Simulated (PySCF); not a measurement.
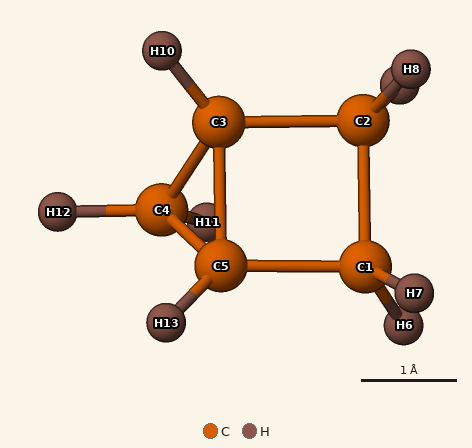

Figure 1. The structure as given in the input (ball-and-stick view, seen at a tilt; atoms are numbered from 1 in the order of the input).

**C5H8: one change and its effect**

System: C5H8.
Method of run 1: TDDFT PBE0/def2-SVP, vertical, gas phase, core orbitals frozen in the response (PySCF 2.14.0).

The geometry comes from this level: PBE0-D3(BJ)/def2-SVP. Text and figures count atoms from 1; the logs count them from 0 in places.

## Input file, run 1
```
{"job": {"kind": "uv", "xc": "PBE0", "basis": "def2-SVP"}, "charge": 0, "multiplicity": 1}
C     -0.935052    -0.572045    -0.590976
C     -0.991631     0.674805     0.333954
C      0.519593     0.825668     0.196784
C      1.204893    -0.424516     0.647099
C      0.575159    -0.396798    -0.708741
H     -1.276845    -1.530095    -0.164875
H     -1.463078    -0.407350    -1.540921
H     -1.550714     1.504118    -0.122050
H     -1.368559     0.523245     1.359241
H      1.057658     1.772678     0.102053
H      0.767809    -1.036228     1.446617
H      2.297386    -0.384365     0.659480
H      1.163379    -0.549122    -1.617663
```

The first line tells a small driver script what to run in PySCF; the rest is the geometry in Å.

Launched with:
```bash
OMP_NUM_THREADS=1 python <driver script> task.json out
```

Hardware: 1 CPU thread, shared host.

## Output (run 1)
```
coarse grid: 10392 points
cycle   1  E = -194.8529942283  dE =  6.681e-01  |g| = 2.960e-01  |ddm| = 3.670e+00
cycle   2  E = -194.8471267044  dE =  5.868e-03  |g| = 3.503e-01  |ddm| = 7.928e-01
cycle   3  E = -194.8795127364  dE = -3.239e-02  |g| = 2.504e-02  |ddm| = 4.378e-01
cycle   4  E = -194.8796235860  dE = -1.108e-04  |g| = 1.041e-02  |ddm| = 3.680e-02
cycle   5  E = -194.8796448821  dE = -2.130e-05  |g| = 4.304e-03  |ddm| = 1.399e-02
cycle   6  E = -194.8796494242  dE = -4.542e-06  |g| = 3.492e-04  |ddm| = 5.272e-03
final grid: 99016 points
cycle   7  E = -194.9102934932  dE = -2.356e-05  |g| = 7.434e-03  |ddm| = 3.125e-02
cycle   8  E = -194.9102857193  dE =  7.774e-06  |g| = 9.357e-03  |ddm| = 1.862e-02
cycle   9  E = -194.9103083729  dE = -2.265e-05  |g| = 3.456e-04  |ddm| = 1.062e-02
cycle  10  E = -194.9103083970  dE = -2.418e-08  |g| = 1.317e-04  |ddm| = 4.950e-04
cycle  11  E = -194.9103084011  dE = -4.029e-09  |g| = 3.066e-05  |ddm| = 1.663e-04
cycle  12  E = -194.9103084013  dE = -2.331e-10  |g| = 4.750e-06  |ddm| = 5.862e-05
converged SCF energy = -194.9103084013

Static polarisability (au): isotropic 49.114, principal 46.091 48.280 52.970

Singlet excitations
state   eV       nm        f      main configurations
  1   7.9628    155.7   0.00252   H->L 0.98
  2   8.6452    143.4   0.00023   H-1->L 0.98
  3   8.7546    141.6   0.09376   H->L+1 0.97
  4   8.9802    138.1   0.01039   H->L+2 0.94
  5   9.1185    136.0   0.01679   H->L+3 0.94
  6   9.2208    134.5   0.00013   H-1->L+1 0.94
  7   9.5202    130.2   0.01994   H-1->L+2 0.75, H->L+5 0.16
  8   9.6863    128.0   0.03373   H-1->L+3 0.74, H-2->L 0.13
  9   9.7088    127.7   0.04114   H->L+5 0.69, H-1->L+2 0.20
 10   9.7792    126.8   0.00216   H-2->L 0.72, H->L+4 0.20

Triplet excitations (Tamm-Dancoff, eV): 7.7586 7.8399 8.2869 8.3520
```

The input of run 2 differs as follows (lines with − go, lines with + come):
```diff
-"basis": "def2-SVP"
+"basis": "6-31G*"
```

Predict how the results change.

The total energy of run 2 is 83.6 kcal/mol lower, which measures the change of settings and not a stability. The HOMO goes from −7.35 to −7.11 eV. The LUMO goes from 2.01 to 2.91 eV. The lowest excitation goes from 7.96 to 8.53 eV. The strongest computed line goes from 8.75 to 9.92 eV (the strongest in each run, whichever transition that is). The number of SCF iterations is the same. The basis functions go from 110 to 86.

## Output (run 2)
```
coarse grid: 10392 points
cycle   1  E = -195.0527753119  dE =  7.143e-01  |g| = 3.461e-01  |ddm| = 3.168e+00
cycle   2  E = -195.0440330147  dE =  8.742e-03  |g| = 4.069e-01  |ddm| = 8.639e-01
cycle   3  E = -195.0874094965  dE = -4.338e-02  |g| = 2.471e-02  |ddm| = 4.763e-01
cycle   4  E = -195.0875187470  dE = -1.093e-04  |g| = 1.023e-02  |ddm| = 3.142e-02
cycle   5  E = -195.0875393763  dE = -2.063e-05  |g| = 4.262e-03  |ddm| = 1.158e-02
cycle   6  E = -195.0875438002  dE = -4.424e-06  |g| = 3.407e-04  |ddm| = 4.121e-03
final grid: 99016 points
cycle   7  E = -195.0435891008  dE = -2.310e-05  |g| = 7.794e-03  |ddm| = 1.989e-02
cycle   8  E = -195.0435819913  dE =  7.109e-06  |g| = 9.566e-03  |ddm| = 1.864e-02
cycle   9  E = -195.0436055996  dE = -2.361e-05  |g| = 3.700e-04  |ddm| = 1.032e-02
cycle  10  E = -195.0436056275  dE = -2.788e-08  |g| = 1.286e-04  |ddm| = 4.093e-04
cycle  11  E = -195.0436056313  dE = -3.760e-09  |g| = 3.539e-05  |ddm| = 1.349e-04
cycle  12  E = -195.0436056316  dE = -3.099e-10  |g| = 5.370e-06  |ddm| = 4.873e-05
converged SCF energy = -195.0436056316

Static polarisability (au): isotropic 47.351, principal 44.582 46.175 51.295

Singlet excitations
state   eV       nm        f      main configurations
  1   8.5291    145.4   0.00089   H->L 0.99
  2   9.2695    133.8   0.00363   H-1->L 0.89, H->L+1 0.08
  3   9.3835    132.1   0.02568   H->L+1 0.78, H-1->L 0.09
  4   9.4029    131.9   0.04167   H->L+2 0.64, H->L+3 0.30
  5   9.6267    128.8   0.03827   H->L+3 0.50, H->L+2 0.32, H-1->L+1 0.17
  6   9.9035    125.2   0.00041   H-1->L+2 0.78, H-1->L+3 0.14
  7   9.9248    124.9   0.05632   H-1->L+1 0.78, H->L+3 0.17
  8  10.1800    121.8   0.03659   H->L+4 0.85
  9  10.2795    120.6   0.00478   H-1->L+3 0.73, H-1->L+2 0.18
 10  10.3648    119.6   0.02558   H->L+5 0.86

Triplet excitations (Tamm-Dancoff, eV): 7.9176 8.2559 8.7889 8.8804
```

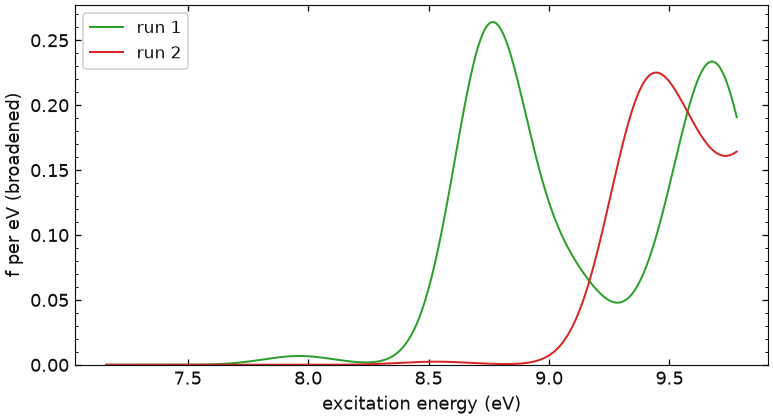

Figure 2. Absorption of the two runs from their computed states, each broadened by a Gaussian of 0.35 eV full width; the range ends where the shorter list of states ends.

## The two runs side by side

| quantity | run 1 | run 2 |
| --- | --- | --- |
| outcome | converged | converged |
| total energy (hartree) | −194.910308 | −195.043606 |
| HOMO (eV) | −7.35 | −7.11 |
| LUMO (eV) | 2.01 | 2.91 |
| dipole moment (D) | 0.28 | 0.28 |
| lowest excitation (eV) | 7.96 | 8.53 |
| SCF iterations | 12 | 12 |
| strongest computed line (eV) | 8.75 | 9.92 |
| basis functions | 110 | 86 |
| wall time (shared host) | 17 s | 13 s |

Hardware for the timed runs behind this: one thread of Arm Neoverse N1. The machines were shared with other jobs.
